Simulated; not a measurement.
# Metal on semiconductor: SiC/ZrB2, part 6 of 6

Aim: where the metal's Fermi level sits in the semiconductor's gap in SiC/ZrB2, and what the stack passes. The semiconductor is SiC zinc blende(111), undoped, with its far face capped by hydrogen, and the metal is ZrB2 AlB2(0001), in direct contact. After relaxation the nearest pair at the metal is B–Si at 2.66 Å, at a slant, too long for a bond. The common net has a side of 3.097 Å, which strains the semiconductor by +0.0 % and the metal by -2.6 %, against typed lattice constants near PBE's. The first steps treat the bulk crystals alone.

PBE DFT, plane waves, PAW files (the session's first sound run).

So far. Step 7 (The contact's transmission, atomic planes in the …): The semiconductor's channels close between -1.15 and +0.25 eV. In the worse lead the potential repeats within 54 meV, which the program flags as too much for a lead, so the metal lead, which has this step, is on the short side.

## Step 8: Comparing the runs

Times are for 4 threads of Arm Neoverse V1, shared host. The series side by side:

| no. | gap between the electrodes (Å) | potential step in the lower lead (meV) | time | memory (GiB) |
| --- | --- | --- | --- | --- |
| 1 | 9.67 | 4.4 | 5.4 min | 4.1 |
| 2 | 14.75 | 9 | 6.4 min | 4.7 |
| 3 | 19.82 | 13.8 | 8.2 min | 5.2 |

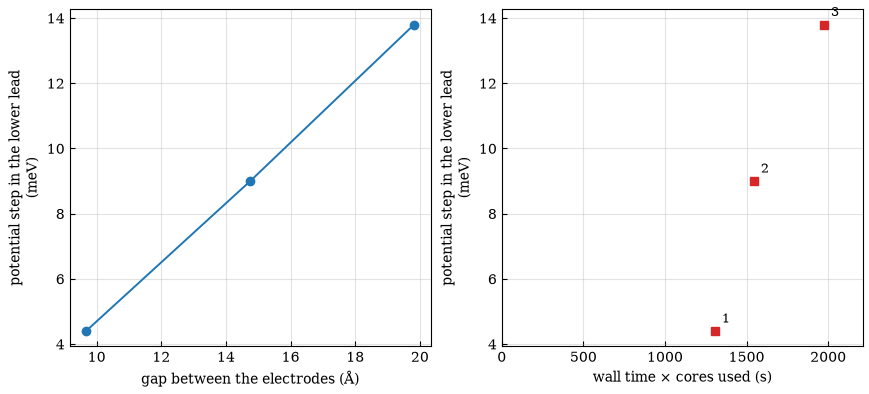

The series as plots; the last panel sets the first result against cost, with the runs numbered as in the table.

The runs together. Table of transmission, zone mean by energy, zero at the Fermi level:

| energy (eV) | 9.67 | 14.75 | 19.82 |
| --- | --- | --- | --- |
| -2.5000 | 0.164 | 0.166 | 0.170 |
| -2.3000 | 0.173 | 0.164 | 0.161 |
| -2.2500 | 0.165 | 0.147 | 0.149 |
| -2.0000 | 0.168 | 0.163 | 0.158 |
| -1.8000 | 0.205 | 0.205 | 0.190 |
| -1.7500 | 0.191 | 0.190 | 0.168 |
| -1.5000 | 0.112 | 0.111 | 0.117 |
| -1.2500 | 0.0447 | 0.0398 | 0.0280 |
| -1.0000 | 0 | 0 | 0 |
| -0.7500 | 0 | 0 | 0 |
| -0.5000 | 0 | 0 | 0 |
| -0.2500 | 0 | 0 | 0 |
| 0.0000 | 0 | 0 | 0 |
| 0.2500 | 0 | 0 | 0 |
| 0.5000 | 0 | 0 | 0 |
| 0.7500 | 0 | 0 | 0 |
| 1.0000 | 0.00185 | 0.00385 | 0.00406 |
| 1.2500 | 0.00803 | 0.00766 | 0.00675 |
| 1.5000 | 0.0193 | 0.0193 | 0.0182 |
| 1.7500 | 0.0407 | 0.0396 | 0.0388 |
| 2.0000 | 0.120 | 0.117 | 0.116 |
| 2.2500 | 0.184 | 0.184 | 0.183 |
| 2.3000 | 0.190 | 0.189 | 0.187 |
| 2.4500 | 0.189 | 0.189 | 0.190 |
| 2.5000 | 0.168 | 0.169 | 0.169 |

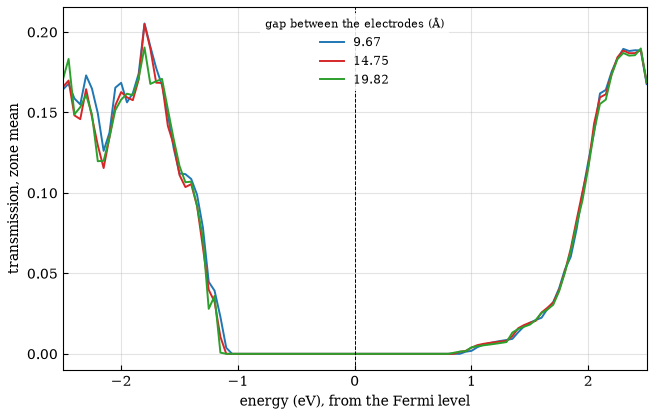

Transmission, zone mean, plotted against energy.

## Step 9: The first cell with another functional, cutoff 500 eV

This step: r2SCAN DFT, plane waves, PAW files; ballistic transmission by layer matching between semi-infinite leads.

System of this step: SiC/ZrB2. The cell holds 50 atoms: 13 C, 13 Si, 16 B, 7 Zr and 1 H. Cell: a = 3.097 Å, b = 3.097 Å, c = 87.288 Å, α = 90.0°, β = 90.0°, γ = 120.0°. Regions: left electrode, 20 atoms (10 C and 10 Si); barrier, 6 atoms (3 C and 3 Si); right electrode, 23 atoms (16 B and 7 Zr). Vacuum lies along c.

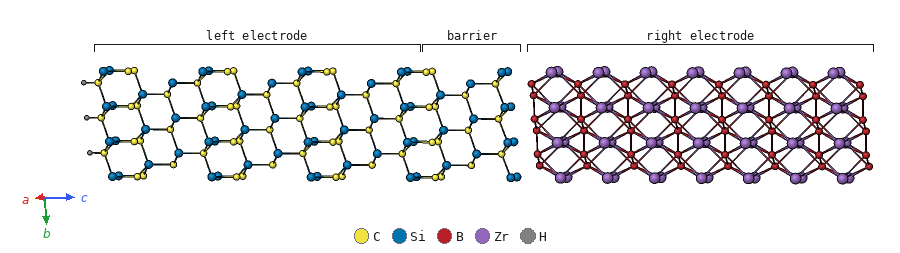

The cell of this step (carbon yellow, silicon blue, boron red, zirconium purple, hydrogen grey). Bonds to atoms that aren't drawn are left out. 1×3×1 cells are drawn. Some periodic images of atoms are drawn too.

r2SCAN opens the gap somewhat, so the first cell is run again with it to see how the barriers share the change.

input.yaml

```yaml
crystal:
  lattice:
    - [3.097, 0.0, 0.0]
    - [-1.5485, 2.6820806755, 0.0]
    - [0.0, 0.0, 87.2878346613]
  atoms:
    - { symbol: C, position: [0.66666667, 0.33333333, 0.1729908877] }
    - { symbol: Si, position: [0.0, 0.0, 0.1802325536] }
    - { symbol: C, position: [0.0, 0.0, 0.2019602445] }
    - { symbol: Si, position: [0.33333333, 0.66666667, 0.2092019104] }
    - { symbol: C, position: [0.33333333, 0.66666667, 0.2309296014] }
    - { symbol: Si, position: [0.66666667, 0.33333333, 0.2381712672] }
    - { symbol: C, position: [0.66666667, 0.33333333, 0.2598989582] }
    - { symbol: Si, position: [0.0, 0.0, 0.2671406241] }
    - { symbol: C, position: [0.0, 0.0, 0.2888683151] }
    - { symbol: Si, position: [0.33333333, 0.66666667, 0.2961099809] }
    - { symbol: C, position: [0.33333333, 0.66666667, 0.3178376719] }
    - { symbol: Si, position: [0.66666667, 0.33333333, 0.3250793378] }
    - { symbol: C, position: [0.66666667, 0.33333333, 0.3468070288] }
    - { symbol: Si, position: [0.0, 0.0, 0.3540486946] }
    - { symbol: C, position: [0.0, 0.0, 0.3757763856] }
    - { symbol: Si, position: [0.33333333, 0.66666667, 0.3830180515] }
    - { symbol: C, position: [0.33333333, 0.66666667, 0.4047457424] }
    - { symbol: Si, position: [0.66666667, 0.33333333, 0.4119874083] }
    - { symbol: C, position: [0.66666667, 0.33333333, 0.4337121662] }
    - { symbol: Si, position: [0.0, 0.0, 0.440954186] }
    - { symbol: C, position: [0.0, 0.0, 0.462684865] }
    - { symbol: Si, position: [0.33333333, 0.66666667, 0.4699166787] }
    - { symbol: C, position: [0.33333333, 0.66666667, 0.4916522346] }
    - { symbol: Si, position: [0.66666667, 0.33333333, 0.4988711135] }
    - { symbol: C, position: [0.66666667, 0.33333333, 0.5207091668] }
    - { symbol: Si, position: [0.0, 0.0, 0.5287391787] }
    - { symbol: B, position: [0.33333333, 0.66666667, 0.5513528987] }
    - { symbol: B, position: [0.66666667, 0.33333333, 0.5521992482] }
    - { symbol: Zr, position: [0.0, 0.0, 0.5722930077] }
    - { symbol: B, position: [0.33333333, 0.66666667, 0.5928813657] }
    - { symbol: B, position: [0.66666667, 0.33333333, 0.5928813657] }
    - { symbol: Zr, position: [0.0, 0.0, 0.6134421767] }
    - { symbol: B, position: [0.33333333, 0.66666667, 0.6340029877] }
    - { symbol: B, position: [0.66666667, 0.33333333, 0.6340029877] }
    - { symbol: Zr, position: [0.0, 0.0, 0.6545637986] }
    - { symbol: B, position: [0.33333333, 0.66666667, 0.6751246096] }
    - { symbol: B, position: [0.66666667, 0.33333333, 0.6751246096] }
    - { symbol: Zr, position: [0.0, 0.0, 0.6956854206] }
    - { symbol: B, position: [0.33333333, 0.66666667, 0.7162462316] }
    - { symbol: B, position: [0.66666667, 0.33333333, 0.7162462316] }
    - { symbol: Zr, position: [0.0, 0.0, 0.7368070426] }
    - { symbol: B, position: [0.33333333, 0.66666667, 0.7573678536] }
    - { symbol: B, position: [0.66666667, 0.33333333, 0.7573678536] }
    - { symbol: Zr, position: [0.0, 0.0, 0.7779286646] }
    - { symbol: B, position: [0.33333333, 0.66666667, 0.7984894756] }
    - { symbol: B, position: [0.66666667, 0.33333333, 0.7984894756] }
    - { symbol: Zr, position: [0.0, 0.0, 0.8190502865] }
    - { symbol: B, position: [0.33333333, 0.66666667, 0.8396110975] }
    - { symbol: B, position: [0.66666667, 0.33333333, 0.8396110975] }
    - { symbol: H, position: [0.66666667, 0.33333333, 0.1603889025] }
kpoints:
  mp_grid: { grid: [12, 12, 1] }
scf:
  occupations: { method: fermi_dirac, width: 0.1 }
  max_iter: 150
hamiltonian:
  xc: r2scan
efield:
  axis: 3
  dipole_correction: true
output:
  transmission:
    kmesh: [18, 18]
    e_range: [-2.5, 2.5]
    de: 0.05
    leads: [[8, 10], [37, 40]]
  dos: { projected: true, e_range: [-6, 5], de: 0.05 }
  write_potential: true
  write_density: true
  volumetric_format: npy
```

On the command line:

```bash
> dft run input.yaml --threads 4 --pin off --max-ram 12288MiB --backend cpu --events-out ev --progress --plain --runs-dir out
```

Numbers of over 12 decimals in the logs are rounded to 6 here.

What it wrote:

```text
[...]
Crystal: 50 atoms, lattice volume = 725.048 Å³
Basis set: ecut = 500 eV, 18523 PW (Γ), exchange–correlation on 96×96×2560 points (64 copies of the dense FFT grid, shifted against one another)
Bands: 169, of which v1, the nominal top of the filled ones, is band 119 counted from 1 (118 counted from 0)
Symmetry: 6 space group operations
[...]
k-points: 19 of 144 (time reversal used)
[...]
SCF iter   1: F=—  HF=-43490.323818 eV  |F-HF|=—  |Δ(HF+E_count)|=         —  Δρ=6.03e-3  dr2=4.87e0  dr2_τ=4.45e0  ethr=1.77e-3  p=-0.172 e·Å  D=-4.29e-2 V/Å  ΔV_dip=3.74 eV  dr2_dipole=1.43e0  V_vac-E_F(+/−)=6.10/2.36 eV  ⟨swp⟩=11.5  Hψ=20477  notcnv=0  defer=281
[...]
SCF iter  28: F=-43491.369622 eV  HF=-43491.369622 eV  |F-HF|=2.60e-8  |Δ(HF+E_count)|=   4.61e-9  Δρ=3.22e-7  dr2=2.59e-8  dr2_τ=6.76e-11  ethr=1.60e-12  p=-0.147 e·Å  D=-3.68e-2 V/Å  ΔV_dip=3.21 eV  dr2_dipole=2.25e-10  V_vac-E_F(+/−)=6.31/3.09 eV  ⟨swp⟩=11.1  Hψ=7826  notcnv=0
SCF 1 converged in 28 iterations: F = -43491.369622 eV  dr2 = 2.59e-8
[...]
transmission: 191 of 1887 steps passed
transmission: 379 of 1887 steps passed
[...]
transmission: 1887 of 1887 steps passed
[...]
SCF converged after 28 iterations
an eigenvalue changed by more than its tolerance at an iteration that met the thresholds in force, so the SCF went on 2 times, its first undamped step at iteration 23: the last check found none over its tolerance
Free energy (F): -43491.369622 eV
[...]
Internal energy: -43491.234820 eV  (E = F + TS)
E sigma→0 (E₀):  -43491.302221 eV
Entropy (-TS):   -0.134802 eV (-2.696 meV/atom)
Fermi energy:    7.342994 eV
Dipole field:    D = -0.036776 V/Å  (p = -0.147357 e·Å, saw-weighted, corrected)
Work function:   Φ+ = 6.3054 eV   Φ− = 3.0953 eV
[...]
--- Band table (eV; the first three rows and the last of 19) ---
  k-point 0: bands = [... 115 lower, 7.6057, 7.9780, 8.3237, 8.3237, 8.4897, 8.5798, 8.5798, 8.6419, ... 46 higher]
  k-point 1: bands = [... 115 lower, 7.2851, 7.7308, 7.9489, 8.2222, 8.5768, 8.6444, 8.6954, 8.8560, ... 46 higher]
  k-point 2: bands = [... 115 lower, 6.7831, 6.8427, 7.1547, 7.7035, 8.5738, 8.7624, 8.8649, 9.1411, ... 46 higher]
  k-point 18: bands = [... 115 lower, 4.8309, 6.0569, 6.5524, 7.6475, 7.6475, 7.9041, 9.2284, 9.2460, ... 46 higher]
--- Transmission ---
  basis      : 85 plane waves across, 51 finite elements along
  points     : 37, standing for a mesh of 18 x 18
[...]
channels       : 0.000000e0 a spin
[...]
slowest decay  : 0.1673 /Å at (0.5000, 0.0000)
[...]
channels       : 2.067901e-1 a spin
[...]
slowest decay  : 0.0373 /Å at (0.2222, 0.2222)
  junction   : crystal 0 to crystal 1, 31.54 to 59.13 Å
    transmission   : 0.000000e0 a spin
[...]
```

Wall time 12 min (4 threads of Arm Neoverse V1, shared host); peak memory 6.2 GiB.

Numbers from this step:

```
free energy                      : -43491.3696 eV
Fermi energy                     : 7.343 eV
potential step in the lower lead : 1 meV
potential step in the upper lead : 59.2 meV
work function, upper face        : 6.305 eV
work function, lower face        : 3.095 eV
dipole moment                    : -0.1474 e·Å
dipole field                     : -0.03678 V/Å
```

One spin. Table of transmission, zone mean by energy, zero at the Fermi level:

| energy (eV) | transmission, zone mean |
| --- | --- |
| -2.5000 | 0.0984 |
| -2.2500 | 0.107 |
| -2.0000 | 0.152 |
| -1.9500 | 0.156 |
| -1.7500 | 0.123 |
| -1.5000 | 0.0736 |
| -1.2500 | 0 |
| -1.0000 | 0 |
| -0.7500 | 0 |
| -0.5000 | 0 |
| -0.2500 | 0 |
| 0.0000 | 0 |
| 0.2500 | 0 |
| 0.5000 | 0 |
| 0.7500 | 0 |
| 1.0000 | 0 |
| 1.2500 | 0.00556 |
| 1.5000 | 0.00992 |
| 1.7500 | 0.0234 |
| 2.0000 | 0.0574 |
| 2.2500 | 0.126 |
| 2.5000 | 0.195 |

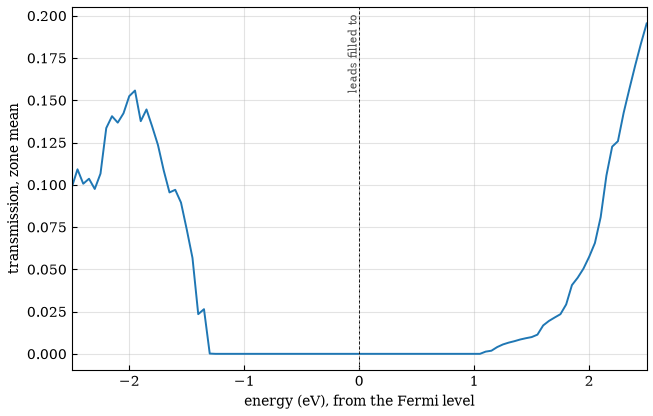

Transmission, zone mean against energy.

One spin. Open channels, zone mean against energy, zero at the Fermi level:

| energy (eV) | lower lead | upper lead |
| --- | --- | --- |
| -2.500 | 1.21 | 0.809 |
| -2.000 | 0.620 | 0.731 |
| -1.500 | 0.157 | 0.824 |
| -1.000 | 0 | 0.509 |
| -0.500 | 0 | 0.262 |
| 0.000 | 0 | 0.207 |
| 0.500 | 0.00926 | 0.559 |
| 1.000 | 0.120 | 0.849 |
| 1.500 | 0.213 | 1.31 |
| 2.000 | 0.361 | 1.65 |
| 2.500 | 0.602 | 1.65 |

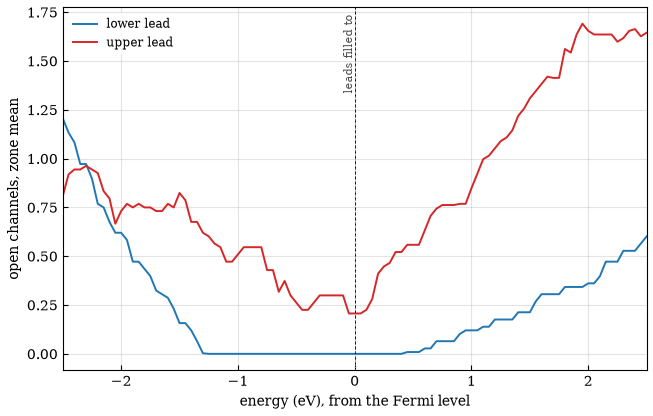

Open channels, zone mean, plotted against energy.

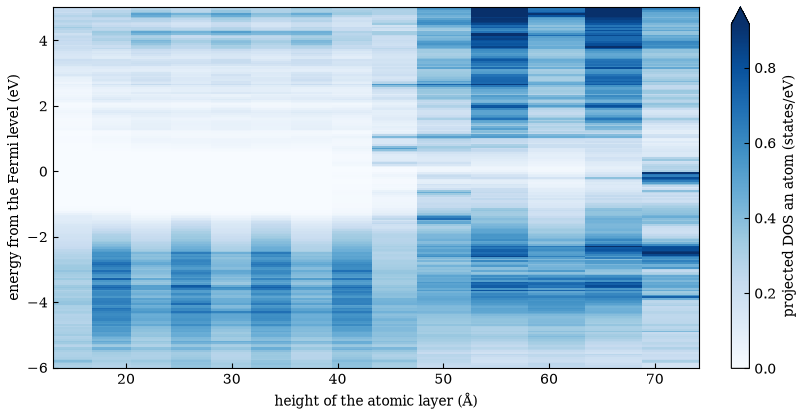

Projected DOS an atom over height of the atomic layer and energy from the Fermi level. Layers: H C Si C Si C Si C Si C Si C Si C Si C Si C Si C Si C Si C Si C Si B2 Zr B2 Zr B2 Zr B2 Zr B2 Zr B2 Zr B2 Zr B2; projections on atoms miss part of the total, and the computed bands can run out at the top of the range; a column is the mean of 3 neighbouring layers, the last of those left over.

The semiconductor's channels close between -1.30 and +0.45 eV. In the worse lead the potential repeats within 59 meV, which the program flags as too much for a lead, so the metal lead, which has this step, is on the short side.

## Step 10: The same cell, other settings

This step: PBE DFT, plane waves, PAW files; ballistic transmission by layer matching between semi-infinite leads; changed: output.transmission.bias = [0.5].

The setting was drawn as a possible misstep, on purpose. Where the input is shown as a difference, that is against the step before, not the twin.

Changes to input.yaml since step 9:

```diff
@@ -62,3 +62,3 @@
 hamiltonian:
-  xc: r2scan
+  xc: pbe
 efield:
@@ -72,2 +72,3 @@
     leads: [[8, 10], [37, 40]]
+    bias: [0.5]
   dos: { projected: true, e_range: [-6, 5], de: 0.05 }
```

What it wrote:

```text
Error: YAML parse error: error: line 73 column 5: unknown field `bias`, expected one of leads, temperature, e_range, de, kmesh, mesh_tolerance, kpoints, reduced_basis
  --> <input>:73:5
   |
71 |     de: 0.05
72 |     leads: [[8, 10], [37, 40]]
73 |     bias: [0.5]
   |     ^ unknown field `bias`, expected one of leads, temperature, e_range, de, kmesh, mesh_tolerance, kpoints, reduced_basis
74 |   dos: { projected: true, e_range: [-6, 5], de: 0.05 }
75 |   write_potential: true
   |
```

The job ended after 0.02 s (4 threads; peak memory 0.022 GiB).

The program refused the input before any cycle.

The program's message: “Error: YAML parse error: error: line 73 column 5: unknown field `bias`, expected one of leads, temperature, e_range, de, kmesh, mesh_tolerance, kpoints, reduced_basis”

The change that led to it: output.transmission.bias = [0.5].

## Step 11: Outcome

| Property | Result |
| --- | --- |
| valence edge of the semiconductor lead against the Fermi level, 6 planes | -1.10 eV |
| conduction edge of the semiconductor lead against the Fermi level, 6 planes | +0.30 eV |
| valence edge of the semiconductor lead against the Fermi level, 10 planes | -1.15 eV |
| conduction edge of the semiconductor lead against the Fermi level, 10 planes | +0.30 eV |
| valence edge of the semiconductor lead against the Fermi level, 14 planes | -1.15 eV |
| conduction edge of the semiconductor lead against the Fermi level, 14 planes | +0.25 eV |
| valence edge of the semiconductor lead against the Fermi level, r2SCAN | -1.30 eV |
| conduction edge of the semiconductor lead against the Fermi level, r2SCAN | +0.45 eV |

What this shows: The metal's Fermi level lies in the gap of the semiconductor, 0.30 eV under the first conduction channel and 1.10 eV over the last valence one, as read in the lead, away from the contact; bands can bend on the way there. The edges are read from the typed mesh and energy grid, to 0.05 eV at best. Adding 8 atomic planes to the layer under the metal moves the conduction edge by -0.05 eV, about one grid step or less. r2SCAN moves the edges to -1.30 and +0.45 eV, 1.75 eV apart on the grid against 1.40 eV. The semiconductor is undoped and only a few nanometres thick, with its far face capped by hydrogen. A semilocal functional narrows gaps, and the two barriers add up to the gap, so their sum is too small. No spin-orbit coupling, phonons, disorder or image charges enter; the interfaces are ordered, one cell wide and lattice-matched by strain. Semilocal gaps are too small, which can bring a band edge of the barrier nearer to the Fermi level than it is.

[Logs are printed without paths, hosts, clocks, repeated set-up lines and the standing remarks that a program may print on its own settings, such as how far it seeks lower states.]

[Hosts, paths, dates, database ids (printed as entryN), source tags and the programs' standing remarks are cut or masked in the printed files.]
